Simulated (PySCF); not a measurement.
```xyz
19

C    -0.3706    2.8232    0.8406
C    -0.6169    1.7499    0.3321
C    -0.8984    0.4578   -0.2650
C    -1.9300   -0.3714    0.4743
C    -1.6839   -1.6719    0.6840
C    -0.3885   -2.2696    0.2030
Si    0.5947   -0.7488   -0.3035
O     1.7425   -0.4395    0.8507
C     2.7284    0.5561    0.8053
H    -0.1575    3.7770    1.2853
H    -1.2305    0.6204   -1.3101
H    -2.8539    0.1060    0.8155
H    -2.4174   -2.3004    1.2011
H    -0.5500   -2.9623   -0.6421
H     0.1229   -2.8485    0.9901
H     1.2458   -0.7772   -1.6510
H     3.5323    0.2897    1.5091
H     3.1752    0.6532   -0.2016
H     2.3183    1.5372    1.0959
```

Geometry: PBE0-D3(BJ)/def2-SVP.

All numbers below come from PBE0/pcSseg-1, SCF density, gas phase, non-relativistic (PySCF).

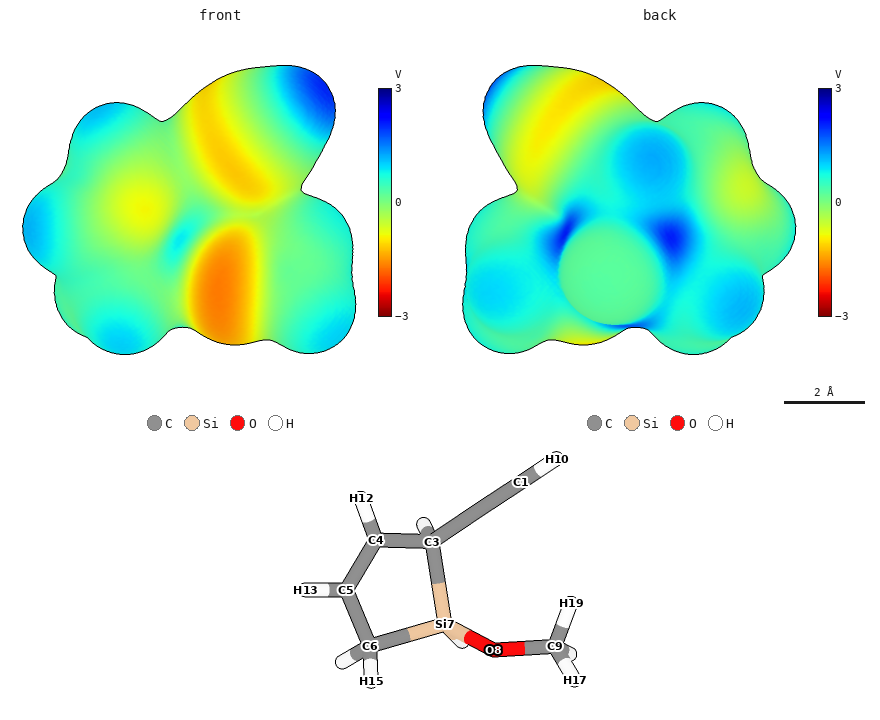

C$_{7}$H$_{10}$OSi. The electrostatic potential painted on the density surface at 0.004 e/bohr³, seen from the front and from behind; the colour scale runs from red (negative) to blue (positive). The bare structure is drawn below in the same view.

Question: Describe the electrostatic potential map.

Answer: The most negative region (about −1.6 V, or −37 kcal/mol for a unit charge) lies over O8, the most positive (about +2.0 V, or +46 kcal/mol for a unit charge) over Si7 and H10. O8 is a likely acceptor of a hydrogen bond.

Question: How polar is the molecule by this calculation?

Answer: Its dipole moment is 0.87 D.

Cost: the PBE0/pcSseg-1 NMR shielding run behind this (19 atoms in its input) took 1.9 min of wall time on one thread of AMD EPYC, with a peak memory of 0.92 GiB. The host was shared, so the time is rough.
